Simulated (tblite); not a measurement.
Run report: C$_{3}$H$_{8}$N$_{2}$Si, geometry relaxation

C$_{3}$H$_{8}$N$_{2}$Si, computed with GFN2-xTB geometry optimisation, gas phase (tblite 0.8.0).

It belongs to a series of runs on one base structure; here: constitutional isomer.

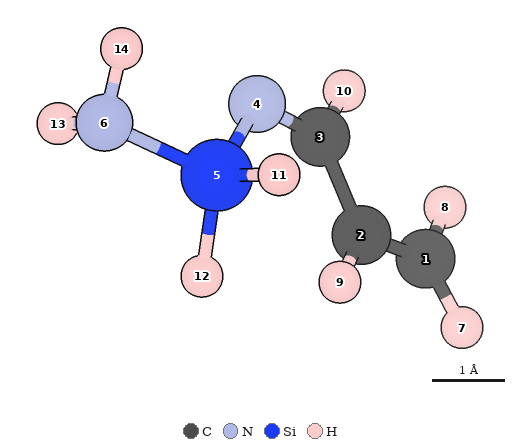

**Figure 1.** The starting structure (ball-and-stick view, seen at a tilt; atoms are numbered from 1 in the order of the input).

Input:
```
{"job": {"kind": "relax", "xc": "GFN2-xTB", "basis": "xTB"}, "charge": 0, "multiplicity": 1}
C     -2.794500    -0.029200    -0.010900
C     -1.507400     0.194700     0.121700
C     -0.702800    -0.961100     0.599800
N      0.559000    -0.894900     0.772700
Si     1.415000     0.626600     0.470700
N      3.150700     0.176800     0.278800
H     -3.505600     0.716500    -0.344100
H     -3.200500    -1.017100     0.225200
H     -1.046500     1.151200    -0.081700
H     -1.202000    -1.910000     0.805800
H      1.353700     1.585800     1.551400
H      0.902500     1.261100    -0.774700
H      3.222600    -0.496900    -0.505900
H      3.355200    -0.404100     1.149100
```

The first line tells a small driver script what to run in tblite; the rest is the geometry in Å.

Run as:
```bash
OMP_NUM_THREADS=1 python <driver script> task.json out
```

What the program printed:
```
step      E/eV     max force
  0    -490.65419    2.188
  1    -490.82955    1.230
  2    -490.90328    0.899
  3    -490.94114    0.636
  4    -490.98103    0.523
  5    -491.00426    0.454
  6    -491.03236    0.497
  7    -491.07138    0.603
  8    -491.10461    0.459
  9    -491.12472    0.367
 10    -491.13786    0.305
 11    -491.14821    0.297
 12    -491.15757    0.210
 13    -491.16391    0.221
 14    -491.16898    0.184
 15    -491.17321    0.174
 16    -491.17706    0.147
 17    -491.17991    0.147
 18    -491.18194    0.142
 19    -491.18385    0.111
 20    -491.18623    0.115
 21    -491.18859    0.102
 22    -491.19021    0.090
 23    -491.19132    0.091
 24    -491.19256    0.096
 25    -491.19430    0.124
 26    -491.19619    0.110
 27    -491.19755    0.084
 28    -491.19834    0.071
 29    -491.19894    0.060
 30    -491.19951    0.046
 31    -491.19987    0.035
 32    -491.20003    0.027
 33    -491.20014    0.027
 34    -491.20033    0.033
 35    -491.20061    0.043
 36    -491.20094    0.042
 37    -491.20116    0.033
 38    -491.20131    0.035
 39    -491.20147    0.041
 40    -491.20168    0.038
 41    -491.20192    0.050
 42    -491.20212    0.045
 43    -491.20227    0.030
 44    -491.20241    0.025
 45    -491.20254    0.030
 46    -491.20269    0.043
 47    -491.20289    0.052
 48    -491.20314    0.052
 49    -491.20340    0.040
 50    -491.20360    0.034
 51    -491.20372    0.032
 52    -491.20382    0.028
 53    -491.20397    0.026
 54    -491.20412    0.022
 55    -491.20423    0.021
 56    -491.20429    0.020
 57    -491.20434    0.019
 58    -491.20442    0.021
 59    -491.20450    0.023
 60    -491.20457    0.021
 61    -491.20461    0.016
 62    -491.20466    0.013
 63    -491.20471    0.019
 64    -491.20478    0.021
 65    -491.20485    0.022
 66    -491.20493    0.030
 67    -491.20503    0.033
 68    -491.20519    0.032
 69    -491.20542    0.040
 70    -491.20572    0.044
 71    -491.20608    0.050
 72    -491.20653    0.056
 73    -491.20712    0.059
 74    -491.20783    0.074
 75    -491.20851    0.069
 76    -491.20896    0.041
 77    -491.20923    0.048
 78    -491.20933    0.062
 79    -491.20961    0.038
 80    -491.20977    0.032
 81    -491.21001    0.033
 82    -491.21028    0.039
 83    -491.21075    0.055
 84    -491.21121    0.051
 85    -491.21152    0.052
 86    -491.21173    0.028
 87    -491.21194    0.022
 88    -491.21206    0.021
 89    -491.21212    0.021
 90    -491.21224    0.023
 91    -491.21236    0.024
 92    -491.21249    0.028
 93    -491.21258    0.027
 94    -491.21268    0.023
 95    -491.21276    0.021
 96    -491.21288    0.027
 97    -491.21301    0.030
 98    -491.21315    0.032
 99    -491.21327    0.035
100    -491.21341    0.032
101    -491.21358    0.031
102    -491.21376    0.033
103    -491.21394    0.036
104    -491.21414    0.051
105    -491.21443    0.062
106    -491.21495    0.072
107    -491.21583    0.110
108    -491.21699    0.116
109    -491.21790    0.091
110    -491.21743    0.161
111    -491.21907    0.077
112    -491.21921    0.074
113    -491.21939    0.023
114    -491.21953    0.035
115    -491.21962    0.030
116    -491.21969    0.020
117    -491.21974    0.017
118    -491.21979    0.021
119    -491.21983    0.023
120    -491.21987    0.015
121    -491.21991    0.018
122    -491.21996    0.021
123    -491.21999    0.012
124    -491.22001    0.009
```

Trajectory as extended XYZ (Å, eV, eV/Å), 8 of the 125 frames kept, from step=0 to step=124:
```
14
Properties=species:S:1:pos:R:3:forces:R:3 step=0 energy=-490.65419
C    -2.7945   -0.0292   -0.0109   -1.3510  -0.1820  -0.1450
C    -1.5074    0.1947    0.1217    0.3070  -1.2500   0.5680
C    -0.7028   -0.9611    0.5998    1.1180   1.1840  -0.2320
N     0.5590   -0.8949    0.7727   -0.6660   0.6640  -0.0450
Si    1.4150    0.6266    0.4707    1.3520  -0.7410  -0.6490
N     3.1507    0.1768    0.2788   -1.3840  -1.3920   0.9660
H    -3.5056    0.7165   -0.3441    0.0830  -0.1110   0.0410
H    -3.2005   -1.0171    0.2252    0.0220   0.4670  -0.1510
H    -1.0465    1.1512   -0.0817   -0.1160  -0.3780   0.1370
H    -1.2020   -1.9100    0.8058   -0.0330   0.2500  -0.1220
H     1.3537    1.5858    1.5514   -0.0660   0.0280   0.2560
H     0.9025    1.2611   -0.7747    0.5300  -0.1280   0.1940
H     3.2226   -0.4969   -0.5059    0.1760   0.6280   0.6360
H     3.3552   -0.4041    1.1491    0.0270   0.9590  -1.4550
14
Properties=species:S:1:pos:R:3:forces:R:3 step=18 energy=-491.18194
C    -2.9890   -0.0799   -0.0209    0.0640  -0.0250   0.0250
C    -1.6835    0.1057    0.1447    0.0350   0.0170   0.0120
C    -0.7425   -0.9038    0.6090   -0.0090   0.0080   0.0100
N     0.4954   -0.7431    0.7775   -0.0440   0.1030  -0.0870
Si    1.5308    0.6147    0.4649   -0.0090   0.0580  -0.0120
N     3.1653    0.0950    0.3051   -0.0180  -0.0400   0.0130
H    -3.6292    0.7218   -0.3562   -0.0010  -0.1040   0.0240
H    -3.4587   -1.0311    0.1743    0.0020   0.0110  -0.0060
H    -1.2364    1.0708   -0.0501   -0.0010   0.0260  -0.0250
H    -1.1500   -1.8900    0.8428   -0.1100   0.0220   0.0050
H     1.4461    1.5374    1.5969    0.0360  -0.0660   0.0090
H     1.2815    1.2958   -0.8095   -0.0450   0.0060   0.0040
H     3.3824   -0.4386   -0.5215    0.0650  -0.0100  -0.0040
H     3.5870   -0.3552    1.1008    0.0340  -0.0050   0.0330
14
Properties=species:S:1:pos:R:3:forces:R:3 step=35 energy=-491.20061
C    -3.0176   -0.1059   -0.0150    0.0000   0.0010   0.0070
C    -1.7207    0.1416    0.1337    0.0100   0.0230  -0.0320
C    -0.7677   -0.8532    0.5985    0.0190  -0.0100   0.0260
N     0.4756   -0.7106    0.7270   -0.0220   0.0060  -0.0240
Si    1.5636    0.6071    0.4440    0.0070  -0.0020   0.0040
N     3.1925    0.0656    0.3071   -0.0150   0.0200  -0.0060
H    -3.7085    0.6457   -0.3595    0.0050  -0.0100   0.0030
H    -3.4366   -1.0755    0.2031    0.0130  -0.0050   0.0080
H    -1.3033    1.1145   -0.0871   -0.0090   0.0060  -0.0100
H    -1.1983   -1.8216    0.8679   -0.0010  -0.0200   0.0010
H     1.5144    1.4540    1.6337    0.0010   0.0170   0.0100
H     1.3167    1.3360   -0.8022    0.0040   0.0150  -0.0020
H     3.4719   -0.4482   -0.5122   -0.0270  -0.0120  -0.0130
H     3.6172   -0.3499    1.1189    0.0150  -0.0300   0.0270
14
Properties=species:S:1:pos:R:3:forces:R:3 step=53 energy=-491.20397
C    -3.0235   -0.1252   -0.0083    0.0050  -0.0060  -0.0050
C    -1.7271    0.1446    0.1016    0.0040   0.0210   0.0030
C    -0.7611   -0.8292    0.5847    0.0070  -0.0140  -0.0080
N     0.4784   -0.6709    0.7229   -0.0240   0.0100   0.0040
Si    1.5799    0.6373    0.4594    0.0000  -0.0120  -0.0020
N     3.1902    0.0417    0.3082   -0.0050   0.0180  -0.0070
H    -3.7393    0.6014   -0.3554    0.0210   0.0000  -0.0010
H    -3.4156   -1.0968    0.2477   -0.0050   0.0000   0.0060
H    -1.3252    1.1163   -0.1506   -0.0060   0.0030  -0.0130
H    -1.1822   -1.8013    0.8584    0.0060  -0.0110   0.0100
H     1.5364    1.4683    1.6609    0.0190  -0.0090   0.0100
H     1.3576    1.4043   -0.7688   -0.0080   0.0000  -0.0060
H     3.4299   -0.4870   -0.5150   -0.0130   0.0070  -0.0090
H     3.6010   -0.4040    1.1122   -0.0010  -0.0060   0.0190
14
Properties=species:S:1:pos:R:3:forces:R:3 step=71 energy=-491.20608
C    -3.0251   -0.1362   -0.0209    0.0090   0.0030   0.0020
C    -1.7261    0.1303    0.0581    0.0300   0.0040  -0.0080
C    -0.7631   -0.8162    0.5953    0.0420  -0.0210   0.0170
N     0.4688   -0.6343    0.7650    0.0220  -0.0220   0.0250
Si    1.5849    0.6574    0.4989    0.0120  -0.0020  -0.0110
N     3.1829    0.0419    0.2894   -0.0180  -0.0330  -0.0010
H    -3.7380    0.5736   -0.4051    0.0000   0.0020  -0.0040
H    -3.4204   -1.0846    0.3074   -0.0100   0.0030  -0.0090
H    -1.3140    1.0785   -0.2578   -0.0370   0.0240  -0.0140
H    -1.1729   -1.7870    0.8883   -0.0330  -0.0100   0.0170
H     1.6001    1.4450    1.7300   -0.0140  -0.0090  -0.0150
H     1.3430    1.4526   -0.7076    0.0060   0.0280   0.0060
H     3.3887   -0.4724   -0.5521   -0.0150   0.0200  -0.0330
H     3.5907   -0.4491    1.0687    0.0070   0.0130   0.0300
14
Properties=species:S:1:pos:R:3:forces:R:3 step=89 energy=-491.21212
C    -2.9999   -0.1487   -0.0673   -0.0020  -0.0030   0.0050
C    -1.6924    0.0824   -0.0231   -0.0010   0.0030   0.0040
C    -0.7648   -0.8051    0.6603    0.0070   0.0050   0.0010
N     0.4559   -0.6027    0.8794    0.0000   0.0050  -0.0010
Si    1.5782    0.6745    0.5815    0.0120   0.0070   0.0050
N     3.1412    0.0390    0.2256    0.0030  -0.0060  -0.0030
H    -3.6899    0.5271   -0.5443    0.0090  -0.0110  -0.0150
H    -3.4282   -1.0264    0.3912   -0.0020   0.0080  -0.0120
H    -1.2563    0.9655   -0.4694   -0.0130   0.0020   0.0140
H    -1.2019   -1.7370    1.0326    0.0100   0.0040   0.0060
H     1.6726    1.3657    1.8652   -0.0010  -0.0050  -0.0050
H     1.3099    1.5782   -0.5420   -0.0140   0.0000   0.0020
H     3.2880   -0.3972   -0.6705   -0.0050  -0.0030   0.0060
H     3.5868   -0.5157    0.9386   -0.0010  -0.0060  -0.0070
14
Properties=species:S:1:pos:R:3:forces:R:3 step=106 energy=-491.21495
C    -2.9845   -0.1722   -0.1102    0.0310  -0.0190  -0.0580
C    -1.6831    0.0785   -0.0100   -0.0470  -0.0010   0.0050
C    -0.7651   -0.7790    0.7214   -0.0280   0.0040   0.0180
N     0.4529   -0.5660    0.9414    0.0420   0.0080   0.0280
Si    1.5845    0.6936    0.6161    0.0130   0.0390   0.0590
N     3.1123    0.0225    0.1788   -0.0010   0.0140  -0.0030
H    -3.6474    0.4734   -0.6626   -0.0160  -0.0040   0.0490
H    -3.4307   -1.0405    0.3500    0.0230   0.0200  -0.0180
H    -1.2429    0.9574   -0.4600   -0.0010  -0.0020  -0.0090
H    -1.1991   -1.7000    1.1223   -0.0170   0.0020  -0.0060
H     1.7373    1.3580    1.9114    0.0080  -0.0420  -0.0420
H     1.2949    1.6394   -0.4659   -0.0110  -0.0040  -0.0250
H     3.2048   -0.3977   -0.7318   -0.0070  -0.0010  -0.0210
H     3.5653   -0.5678    0.8569    0.0100  -0.0120   0.0240
14
Properties=species:S:1:pos:R:3:forces:R:3 step=124 energy=-491.22001
C    -2.9357   -0.2363   -0.2064   -0.0020   0.0000  -0.0040
C    -1.6660    0.0938    0.0029   -0.0010   0.0010  -0.0040
C    -0.7735   -0.7040    0.8283    0.0070  -0.0060  -0.0020
N     0.4328   -0.4688    1.0882   -0.0010  -0.0010   0.0010
Si    1.6011    0.7335    0.6882    0.0010  -0.0020  -0.0020
N     3.0390   -0.0183    0.0970    0.0000   0.0030  -0.0050
H    -3.5918    0.3600   -0.8177   -0.0030   0.0020  -0.0020
H    -3.3650   -1.1232    0.2322    0.0010   0.0010   0.0030
H    -1.2336    0.9828   -0.4347   -0.0030   0.0020   0.0020
H    -1.2219   -1.6026    1.2633    0.0010   0.0000   0.0040
H     1.9096    1.3349    1.9816    0.0010   0.0010  -0.0020
H     1.2767    1.7203   -0.3485    0.0010  -0.0010   0.0030
H     3.0217   -0.4100   -0.8313   -0.0040   0.0000   0.0030
H     3.5057   -0.6627    0.7148    0.0020   0.0000   0.0040
```

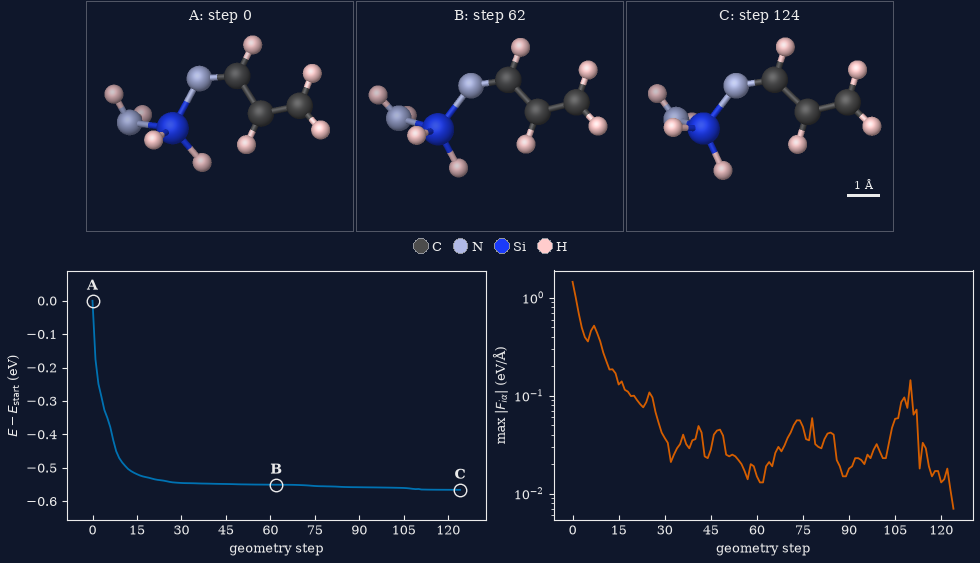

**Figure 2.** Frames of the relaxation (ball-and-stick view, seen at a tilt) above the curves, on which the letters mark them (steps are counted from 0).

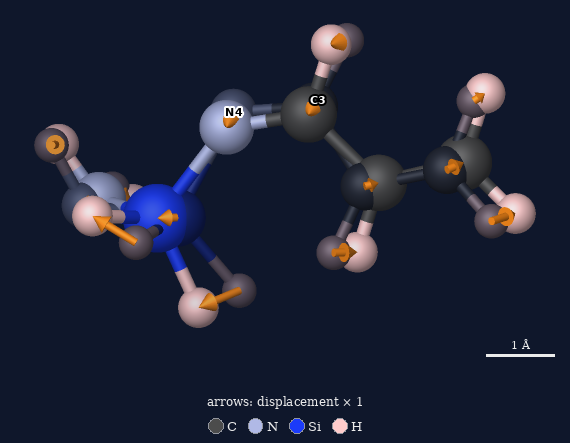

**Figure 3.** Start (faint) and end (solid) with the displacements as orange arrows, at true length (ball-and-stick view, seen at a tilt). The two geometries are laid on each other by the best rigid fit. Over 124 geometry steps the energy falls by 0.566 eV. Largest force component: 1.5 eV/Å at the start, 0.007 eV/Å at the end. The largest moves after the best rigid fit, 0.76 Å, are those of H11 and H12. By element the largest moves are H 0.76 Å, N 0.54 Å, C 0.34 Å, Si 0.31 Å. Distances before and after: Si5–N6 1.803 → 1.727 Å, N6–H14 1.066 → 1.007 Å, N4–Si5 1.772 → 1.723 Å, C2–C3 1.487 → 1.454 Å. Among the angles that change: C3–N4–Si5 120.0° → 137.2°, Si5–N6–H14 103.5° → 117.0°, N4–Si5–H11 114.9° → 103.0°. (Atoms are counted from 1 in the order of the input.)

Summary:

```csv
quantity,value
outcome,converged
total energy,−491.2200 eV
hardware,"1 CPU thread, shared host"
wall time,1.1 s
peak memory,0.18 GiB
```

Hardware: one thread of Arm Neoverse N1. The machine was shared with other jobs.
